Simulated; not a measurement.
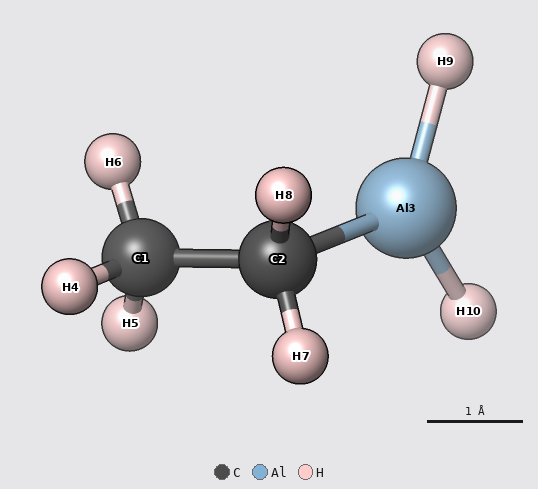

Figure 1. The input geometry (ball-and-stick view, seen at a tilt; atoms are numbered from 1 in the order of the input). Sticks mark near contacts.

## C₂H₇Al: geometry relaxation (part 1 of 2)

C₂H₇Al, computed with RKS PBE-D4/def2-SVP.

Figures and captions count atoms from 1; the log counts them from 0 in places.

**Input**
```yaml
crystal:
  periodic: [false, false, false]
  atoms:
    - { symbol: C, position_ang: [-1.045584, 0.359236, -0.670271] }
    - { symbol: C, position_ang: [-0.083136, -0.698786, -0.086393] }
    - { symbol: Al, position_ang: [1.415901, 0.111882, 0.920156] }
    - { symbol: H, position_ang: [-1.882656, -0.103706, -1.235027] }
    - { symbol: H, position_ang: [-0.533312, 1.050177, -1.373743] }
    - { symbol: H, position_ang: [-1.507691, 0.988232, 0.120666] }
    - { symbol: H, position_ang: [0.321076, -1.329253, -0.909359] }
    - { symbol: H, position_ang: [-0.647235, -1.389584, 0.578835] }
    - { symbol: H, position_ang: [1.27795, 0.417204, 2.491778] }
    - { symbol: H, position_ang: [2.767688, 0.543397, 0.166158] }
basis:
  gaussian: { orbitals: def2-SVP }
hamiltonian:
  xc: pbe
  dispersion: d4
output:
  forces: true
relax:
  f_tol: 0.003
  max_steps: 120
```

Run on 1 thread of Intel Xeon @ 2.90GHz (Ice Lake), 192 GiB of memory available, shared host.

Launched with:
```bash
dft run input.yaml --threads 1 --pin off --max-ram 2560MiB --backend cpu --events-out ev --progress --plain --runs-dir out
```

**Log**
```
The last accepted step is kept in [file] (removed where the run ends without a failure and the disk answers)
Engine: dft, x86_64-unknown-linux-gnu
Functional definition: PBE
  parameter kappa = 0.804
  parameter beta = 0.06672455060314922
  exchange = pbe_x(kappa = kappa, mu = beta*pi^2/3)
  correlation = pbe_c(beta = beta)
915 factors; their error is unknown
mean field evaluation 1: about -8763.6803 eV, gradient 6.1e1 eV
mean field evaluation 2: about -8724.4903 eV, gradient 1.2e2 eV
mean field evaluation 4: about -8773.6948 eV, gradient 3.3e0 eV
mean field evaluation 8: about -8773.6983 eV, gradient 2.0e-1 eV
mean field evaluation 16: about -8773.6984 eV, gradient 1.4e-5 eV
mean field -8773.69843806 eV, -322.4274705722 hartree, gradient 1.4e-5 eV, S^2 0.000000; 0 other end points of the search recorded, 0 dependent functions left out
the calculation of the forces begins
reference -8773.69847670 eV, -322.4274719922 hartree; 16, 16 occupied and 65, 65 virtual orbitals, 915 factors
relax step   1: F+E_penalty+E_count = -8773.84417117 eV  Δ(F+E_penalty+E_count) = +0.000e0 eV  max|allowed force component| = 2.299e-2 eV/Å  Δτ_max = 0.0000 Å  (25 SCF iters, accepted)
these checks for a lower state are left out or cut short: starts, cluster_reference, orbital_swaps, neighbouring_geometries, increment
915 factors; their error is unknown
mean field -8773.69848642 eV, -322.4274723495 hartree, gradient 2.5e-5 eV, S^2 0.000000; 0 other end points of the search recorded, 0 dependent functions left out
[... from here on the field's lines of each further geometry are left out, up to the last ...]
relax step   2: F+E_penalty+E_count = -8773.84420966 eV  Δ(F+E_penalty+E_count) = -3.850e-5 eV  max|allowed force component| = 8.061e-3 eV/Å  Δτ_max = 0.0022 Å  (19 SCF iters, accepted)
relax step   3: F+E_penalty+E_count = -8773.84421602 eV  Δ(F+E_penalty+E_count) = -6.359e-6 eV  max|allowed force component| = 3.203e-3 eV/Å  Δτ_max = 0.0015 Å  (19 SCF iters, accepted)
relax step   4: F+E_penalty+E_count = -8773.84421895 eV  Δ(F+E_penalty+E_count) = -2.933e-6 eV  max|allowed force component| = 5.553e-3 eV/Å  Δτ_max = 0.0044 Å  (19 SCF iters, accepted)
relax step   5: F+E_penalty+E_count = -8773.84422658 eV  Δ(F+E_penalty+E_count) = -7.629e-6 eV  max|allowed force component| = 2.811e-3 eV/Å  Δτ_max = 0.0057 Å  (20 SCF iters, accepted)
relax step   6: F+E_penalty+E_count = -8773.84423974 eV  Δ(F+E_penalty+E_count) = -1.316e-5 eV  max|allowed force component| = 6.739e-3 eV/Å  Δτ_max = 0.0133 Å  (21 SCF iters, accepted)
relax step   7: F+E_penalty+E_count = -8773.84428668 eV  Δ(F+E_penalty+E_count) = -4.694e-5 eV  max|allowed force component| = 2.283e-2 eV/Å  Δτ_max = 0.0657 Å  (27 SCF iters, accepted)
relax step   8: F+E_penalty+E_count = -8773.84436100 eV  Δ(F+E_penalty+E_count) = -7.432e-5 eV  max|allowed force component| = 3.509e-2 eV/Å  Δτ_max = 0.0230 Å  (28 SCF iters, accepted)
relax step   9: F+E_penalty+E_count = -8773.84188476 eV  Δ(F+E_penalty+E_count) = +2.476e-3 eV  max|allowed force component| = 2.743e-1 eV/Å  Δτ_max = 0.1950 Å  (26 SCF iters, rejected (line search))
relax step  10: F+E_penalty+E_count = -8773.80768432 eV  Δ(F+E_penalty+E_count) = +3.668e-2 eV  max|allowed force component| = 4.790e-1 eV/Å  Δτ_max = 0.0975 Å  (27 SCF iters, rejected (line search))
relax step  11: F+E_penalty+E_count = -8773.84494132 eV  Δ(F+E_penalty+E_count) = -5.803e-4 eV  max|allowed force component| = 3.911e-3 eV/Å  Δτ_max = 0.0474 Å  (27 SCF iters, accepted)
relax step  12: F+E_penalty+E_count = -8773.84604039 eV  Δ(F+E_penalty+E_count) = -1.099e-3 eV  max|allowed force component| = 3.216e-2 eV/Å  Δτ_max = 0.0981 Å  (26 SCF iters, accepted)
relax step  13: F+E_penalty+E_count = -8773.84672203 eV  Δ(F+E_penalty+E_count) = -6.816e-4 eV  max|allowed force component| = 1.153e-1 eV/Å  Δτ_max = 0.1463 Å  (26 SCF iters, accepted)
relax step  14: F+E_penalty+E_count = -8773.84805020 eV  Δ(F+E_penalty+E_count) = -1.328e-3 eV  max|allowed force component| = 9.894e-2 eV/Å  Δτ_max = 0.0183 Å  (28 SCF iters, accepted)
relax step  15: F+E_penalty+E_count = -8773.85181897 eV  Δ(F+E_penalty+E_count) = -3.769e-3 eV  max|allowed force component| = 4.438e-2 eV/Å  Δτ_max = 0.1184 Å  (26 SCF iters, accepted)
relax step  16: F+E_penalty+E_count = -8773.85594346 eV  Δ(F+E_penalty+E_count) = -4.124e-3 eV  max|allowed force component| = 1.740e-1 eV/Å  Δτ_max = 0.1952 Å  (26 SCF iters, accepted)
relax step  17: F+E_penalty+E_count = -8773.85624244 eV  Δ(F+E_penalty+E_count) = -2.990e-4 eV  max|allowed force component| = 3.312e-1 eV/Å  Δτ_max = 0.1950 Å  (26 SCF iters, accepted)
relax step  18: F+E_penalty+E_count = -8773.86190053 eV  Δ(F+E_penalty+E_count) = -5.658e-3 eV  max|allowed force component| = 1.981e-1 eV/Å  Δτ_max = 0.0381 Å  (27 SCF iters, accepted)
relax step  19: F+E_penalty+E_count = -8773.86892006 eV  Δ(F+E_penalty+E_count) = -7.020e-3 eV  max|allowed force component| = 6.271e-2 eV/Å  Δτ_max = 0.1460 Å  (26 SCF iters, accepted)
relax step  20: F+E_penalty+E_count = -8773.87112323 eV  Δ(F+E_penalty+E_count) = -2.203e-3 eV  max|allowed force component| = 1.680e-1 eV/Å  Δτ_max = 0.1956 Å  (26 SCF iters, accepted)
relax step  21: F+E_penalty+E_count = -8773.87413547 eV  Δ(F+E_penalty+E_count) = -3.012e-3 eV  max|allowed force component| = 1.342e-1 eV/Å  Δτ_max = 0.0248 Å  (28 SCF iters, accepted)
relax step  22: F+E_penalty+E_count = -8773.87618573 eV  Δ(F+E_penalty+E_count) = -2.050e-3 eV  max|allowed force component| = 8.887e-2 eV/Å  Δτ_max = 0.0822 Å  (27 SCF iters, accepted)
relax step  23: F+E_penalty+E_count = -8773.87749831 eV  Δ(F+E_penalty+E_count) = -1.313e-3 eV  max|allowed force component| = 7.105e-2 eV/Å  Δτ_max = 0.0762 Å  (26 SCF iters, accepted)
relax step  24: F+E_penalty+E_count = -8773.87823650 eV  Δ(F+E_penalty+E_count) = -7.382e-4 eV  max|allowed force component| = 1.023e-1 eV/Å  Δτ_max = 0.1202 Å  (26 SCF iters, accepted)
relax step  25: F+E_penalty+E_count = -8773.87896583 eV  Δ(F+E_penalty+E_count) = -7.293e-4 eV  max|allowed force component| = 5.587e-2 eV/Å  Δτ_max = 0.0278 Å  (27 SCF iters, accepted)
relax step  26: F+E_penalty+E_count = -8773.87982079 eV  Δ(F+E_penalty+E_count) = -8.550e-4 eV  max|allowed force component| = 6.770e-3 eV/Å  Δτ_max = 0.0340 Å  (28 SCF iters, accepted)
relax step  27: F+E_penalty+E_count = -8773.88011613 eV  Δ(F+E_penalty+E_count) = -2.953e-4 eV  max|allowed force component| = 6.404e-3 eV/Å  Δτ_max = 0.0530 Å  (27 SCF iters, accepted)
relax step  28: F+E_penalty+E_count = -8773.88023382 eV  Δ(F+E_penalty+E_count) = -1.177e-4 eV  max|allowed force component| = 2.813e-2 eV/Å  Δτ_max = 0.0874 Å  (27 SCF iters, accepted)
relax step  29: F+E_penalty+E_count = -8773.88031822 eV  Δ(F+E_penalty+E_count) = -8.440e-5 eV  max|allowed force component| = 1.150e-2 eV/Å  Δτ_max = 0.0146 Å  (28 SCF iters, accepted)
relax step  30: F+E_penalty+E_count = -8773.88034217 eV  Δ(F+E_penalty+E_count) = -2.395e-5 eV  max|allowed force component| = 2.835e-3 eV/Å  Δτ_max = 0.0071 Å  (21 SCF iters, accepted)
relax step  31: F+E_penalty+E_count = -8773.88035693 eV  Δ(F+E_penalty+E_count) = -1.476e-5 eV  max|allowed force component| = 2.598e-3 eV/Å  Δτ_max = 0.0165 Å  (28 SCF iters, accepted)
relax step  32: F+E_penalty+E_count = -8773.88035255 eV  Δ(F+E_penalty+E_count) = +4.376e-6 eV  max|allowed force component| = 6.930e-3 eV/Å  Δτ_max = 0.0150 Å  (28 SCF iters, rejected (line search))
the calculation of the forces begins
reference -8773.73502659 eV, -322.4288151760 hartree; 16, 16 occupied and 65, 65 virtual orbitals, 915 factors
relax step  33: F+E_penalty+E_count = -8773.88036054 eV  Δ(F+E_penalty+E_count) = -3.608e-6 eV  max|allowed force component| = 1.255e-3 eV/Å  Δτ_max = 0.0074 Å  (21 SCF iters, accepted)
```

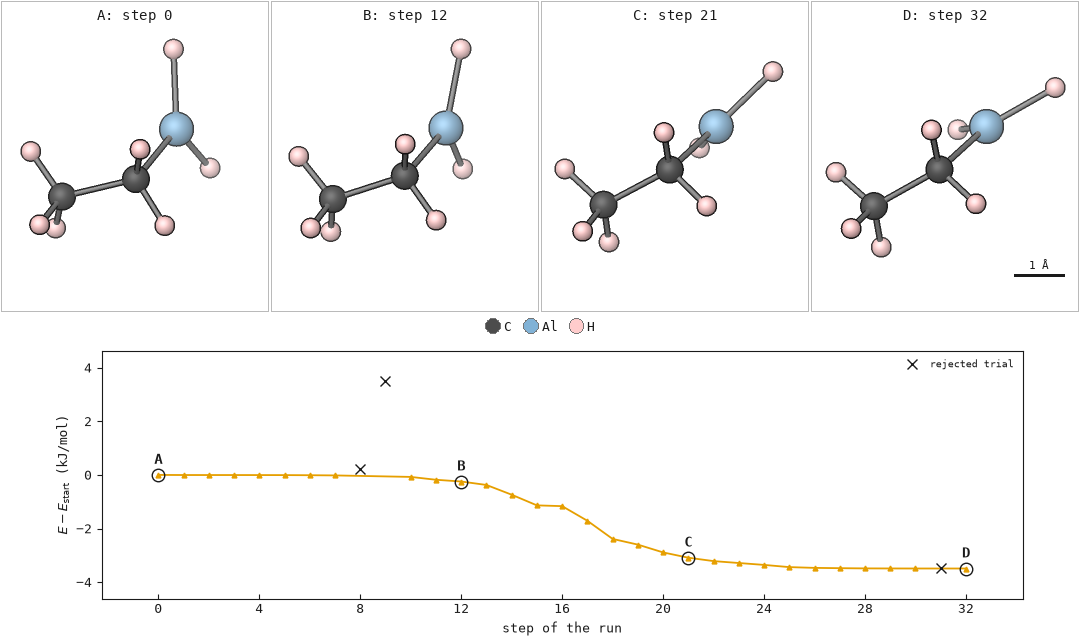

Figure 2. Frames of the relaxation (ball-and-stick view, seen at a tilt) above the curves, on which the letters mark them (the first geometry is step 0 here and step 1 in the log).

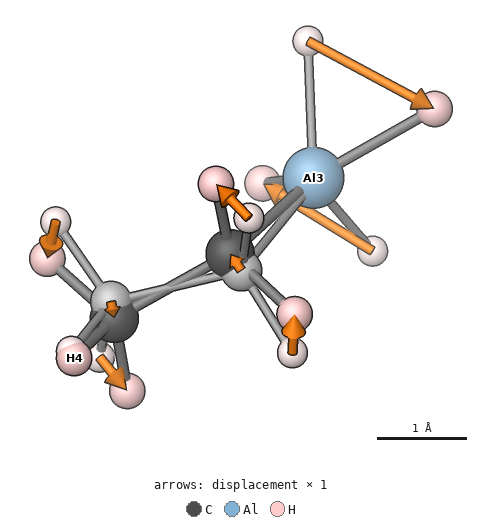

Figure 3. Start (faint) and end (solid) with the displacements as orange arrows, at true length (ball-and-stick view, seen at a tilt). The two geometries are laid on each other by the best rigid fit. The largest move after the best rigid fit is that of H9, 1.66 Å. Largest moves by element: H 1.66 Å, C 0.23 Å, Al 0.05 Å. Among the contacts that change: C1–C2 1.545 → 1.537 Å, C2–Al3 1.979 → 1.975 Å. Among the angles that change: C1–C2–Al3 112.6° → 117.8°, Al3–C2–H8 109.5° → 106.6°, Al3–C2–H7 109.5° → 106.6°. After 32 geometry steps the energy has fallen by 3.49 kJ/mol. The largest force component goes from 0.023 to 0.0013 eV/Å. The line search rejected the trial steps at points 8, 9, 31 (counted from 0) and went back. (Atoms are counted from 1 in the order of the input.)

```
915 factors; their error is unknown
mean field -8773.73498825 eV, -322.4288137671 hartree, gradient 8.3e-6 eV, S^2 0.000000; 1 other end points of the search recorded, 0 dependent functions left out
the calculation of the forces begins
reference -8773.73502659 eV, -322.4288151760 hartree; 16, 16 occupied and 65, 65 virtual orbitals, 915 factors
Total energy: -8773.88039888 eV, -322.4341575089 hartree
Atom 0 at    -0.953039     0.314040    -0.891504 Å, force     0.000051     0.000643    -0.000183 eV/Å
Atom 1 at    -0.217619    -0.585405     0.114061 Å, force    -0.000587    -0.000622     0.001255 eV/Å
Atom 2 at     1.397120     0.139419     0.989854 Å, force     0.000717     0.000338    -0.000610 eV/Å
Atom 3 at    -1.846655    -0.180140    -1.329736 Å, force     0.000053    -0.000155    -0.000161 eV/Å
Atom 4 at    -0.298724     0.608185    -1.738705 Å, force     0.000019     0.000029     0.000042 eV/Å
Atom 5 at    -1.303145     1.257726    -0.423214 Å, force     0.000121    -0.000152     0.000058 eV/Å
Atom 6 at     0.083314    -1.548188    -0.363893 Å, force     0.000025    -0.000170    -0.000052 eV/Å
Atom 7 at    -0.905750    -0.909179     0.931138 Å, force    -0.000115     0.000015    -0.000478 eV/Å
Atom 8 at     2.194299    -0.767031     2.049506 Å, force    -0.000171     0.000172    -0.000127 eV/Å
Atom 9 at     1.933200     1.619372     0.665292 Å, force    -0.000113    -0.000099     0.000254 eV/Å
Dipole moment:    -0.136611    -0.068058    -0.070663 e Å
```

**Trajectory as extended XYZ (Å, eV, eV/Å), 33 frames, from step=1 to step=33**
```
10
Properties=species:S:1:pos:R:3:forces:R:3 step=1 energy=-8773.84417
C    -1.0456    0.3592   -0.6703    0.0230   0.0119   0.0169
C    -0.0831   -0.6988   -0.0864   -0.0144  -0.0050  -0.0089
Al    1.4159    0.1119    0.9202   -0.0035  -0.0012  -0.0016
H    -1.8827   -0.1037   -1.2350   -0.0126  -0.0056  -0.0089
H    -0.5333    1.0502   -1.3737   -0.0006  -0.0039  -0.0055
H    -1.5077    0.9882    0.1207   -0.0049  -0.0039   0.0005
H     0.3211   -1.3293   -0.9094    0.0079   0.0048  -0.0006
H    -0.6472   -1.3896    0.5788    0.0023   0.0043   0.0075
H     1.2779    0.4172    2.4918    0.0038  -0.0009  -0.0035
H     2.7677    0.5434    0.1662   -0.0010  -0.0005   0.0042
10
Properties=species:S:1:pos:R:3:forces:R:3 step=2 energy=-8773.84421
C    -1.0459    0.3595   -0.6705    0.0081   0.0005   0.0054
C    -0.0837   -0.6985   -0.0866   -0.0053   0.0021  -0.0028
Al    1.4154    0.1117    0.9199    0.0016   0.0001   0.0014
H    -1.8831   -0.1039   -1.2354   -0.0053  -0.0018  -0.0036
H    -0.5339    1.0498   -1.3748   -0.0004  -0.0016  -0.0008
H    -1.5089    0.9881    0.1202   -0.0006  -0.0016  -0.0005
H     0.3221   -1.3284   -0.9092    0.0011   0.0018   0.0006
H    -0.6470   -1.3888    0.5799    0.0010   0.0018   0.0008
H     1.2799    0.4163    2.4916   -0.0002  -0.0009   0.0003
H     2.7681    0.5430    0.1677   -0.0001  -0.0003  -0.0008
10
Properties=species:S:1:pos:R:3:forces:R:3 step=3 energy=-8773.84422
C    -1.0462    0.3595   -0.6707   -0.0001  -0.0026  -0.0005
C    -0.0838   -0.6979   -0.0865   -0.0019   0.0032  -0.0006
Al    1.4157    0.1117    0.9202    0.0007   0.0006   0.0004
H    -1.8834   -0.1043   -1.2358    0.0006   0.0001   0.0003
H    -0.5344    1.0495   -1.3755   -0.0002   0.0001   0.0004
H    -1.5097    0.9881    0.1197    0.0003   0.0003  -0.0005
H     0.3227   -1.3276   -0.9088   -0.0002  -0.0006   0.0003
H    -0.6467   -1.3879    0.5805    0.0000  -0.0005  -0.0003
H     1.2805    0.4150    2.4921    0.0005  -0.0006   0.0006
H     2.7683    0.5426    0.1676    0.0003   0.0000  -0.0001
10
Properties=species:S:1:pos:R:3:forces:R:3 step=4 energy=-8773.84422
C    -1.0466    0.3594   -0.6715   -0.0003   0.0000  -0.0001
C    -0.0841   -0.6971   -0.0859   -0.0017   0.0036  -0.0009
Al    1.4158    0.1126    0.9205    0.0014  -0.0056   0.0007
H    -1.8834   -0.1050   -1.2366    0.0008  -0.0003   0.0004
H    -0.5346    1.0490   -1.3765   -0.0005   0.0004  -0.0002
H    -1.5105    0.9885    0.1182   -0.0005   0.0006  -0.0007
H     0.3226   -1.3274   -0.9077    0.0010  -0.0009   0.0005
H    -0.6472   -1.3867    0.5814    0.0009  -0.0005   0.0007
H     1.2830    0.4116    2.4934   -0.0002   0.0010   0.0000
H     2.7680    0.5439    0.1674   -0.0009   0.0016  -0.0005
10
Properties=species:S:1:pos:R:3:forces:R:3 step=5 energy=-8773.84423
C    -1.0469    0.3594   -0.6726   -0.0009   0.0028  -0.0004
C    -0.0846   -0.6961   -0.0851    0.0002   0.0008   0.0003
Al    1.4163    0.1122    0.9212   -0.0012  -0.0024  -0.0007
H    -1.8834   -0.1058   -1.2377    0.0021  -0.0008   0.0012
H    -0.5346    1.0483   -1.3779   -0.0003   0.0007  -0.0003
H    -1.5115    0.9892    0.1162   -0.0006   0.0010  -0.0006
H     0.3224   -1.3274   -0.9060    0.0011  -0.0017   0.0002
H    -0.6480   -1.3851    0.5826    0.0008  -0.0010   0.0009
H     1.2864    0.4073    2.4952   -0.0002  -0.0001  -0.0001
H     2.7668    0.5468    0.1669   -0.0010   0.0007  -0.0006
10
Properties=species:S:1:pos:R:3:forces:R:3 step=6 energy=-8773.84424
C    -1.0472    0.3594   -0.6748    0.0009   0.0067   0.0007
C    -0.0858   -0.6943   -0.0831    0.0028  -0.0038   0.0028
Al    1.4170    0.1119    0.9226   -0.0047   0.0007  -0.0026
H    -1.8826   -0.1074   -1.2399    0.0009  -0.0015   0.0005
H    -0.5338    1.0467   -1.3809    0.0003   0.0001  -0.0005
H    -1.5130    0.9913    0.1116   -0.0005   0.0002  -0.0004
H     0.3217   -1.3281   -0.9020    0.0008  -0.0010   0.0000
H    -0.6500   -1.3817    0.5855    0.0006  -0.0003   0.0006
H     1.2936    0.3969    2.4990    0.0003  -0.0013  -0.0012
H     2.7632    0.5541    0.1649   -0.0014   0.0001   0.0000
10
Properties=species:S:1:pos:R:3:forces:R:3 step=7 energy=-8773.84429
C    -1.0478    0.3597   -0.6854    0.0118   0.0223   0.0094
C    -0.0919   -0.6868   -0.0734    0.0109  -0.0214   0.0113
Al    1.4192    0.1110    0.9287   -0.0112   0.0144   0.0008
H    -1.8785   -0.1142   -1.2510   -0.0060  -0.0042  -0.0037
H    -0.5286    1.0387   -1.3954    0.0021  -0.0043   0.0003
H    -1.5195    1.0018    0.0893    0.0019  -0.0065  -0.0031
H     0.3182   -1.3330   -0.8822   -0.0025   0.0054   0.0031
H    -0.6607   -1.3658    0.6002    0.0010   0.0058  -0.0027
H     1.3292    0.3450    2.5177    0.0033  -0.0075  -0.0228
H     2.7435    0.5924    0.1543   -0.0113  -0.0037   0.0075
10
Properties=species:S:1:pos:R:3:forces:R:3 step=8 energy=-8773.84436
C    -1.0471    0.3598   -0.6888    0.0155   0.0243   0.0125
C    -0.0943   -0.6855   -0.0698    0.0100  -0.0240   0.0100
Al    1.4189    0.1113    0.9300   -0.0063   0.0164   0.0103
H    -1.8766   -0.1155   -1.2548   -0.0080  -0.0041  -0.0049
H    -0.5248    1.0353   -1.3998    0.0017  -0.0058   0.0006
H    -1.5201    1.0057    0.0821    0.0025  -0.0088  -0.0050
H     0.3161   -1.3362   -0.8751   -0.0036   0.0078   0.0051
H    -0.6654   -1.3609    0.6056    0.0022   0.0081  -0.0037
H     1.3414    0.3263    2.5233    0.0037  -0.0088  -0.0351
H     2.7348    0.6085    0.1501   -0.0178  -0.0052   0.0102
10
Properties=species:S:1:pos:R:3:forces:R:3 step=9 energy=-8773.84188 accepted=F
C    -1.0372    0.3605   -0.7164    0.0513   0.0338   0.0476
C    -0.1153   -0.6787   -0.0383   -0.0235  -0.0306  -0.0249
Al    1.4142    0.1128    0.9400    0.1107   0.0675   0.1544
H    -1.8587   -0.1223   -1.2869   -0.0170  -0.0028  -0.0084
H    -0.4857    1.0057   -1.4351   -0.0123  -0.0305   0.0264
H    -1.5195    1.0392    0.0222    0.0249  -0.0442  -0.0407
H     0.2961   -1.3679   -0.8144   -0.0243   0.0429   0.0458
H    -0.7082   -1.3213    0.6517    0.0245   0.0362  -0.0304
H     1.4443    0.1669    2.5685    0.0096  -0.0083  -0.2743
H     2.6530    0.7539    0.1114   -0.1438  -0.0640   0.1045
```

The run behind this (10 atoms in its input) took 73 s of wall time on one thread of Intel Xeon Platinum 8375C (Ice Lake). The machine was shared, so the time is rough. The program was a development build.
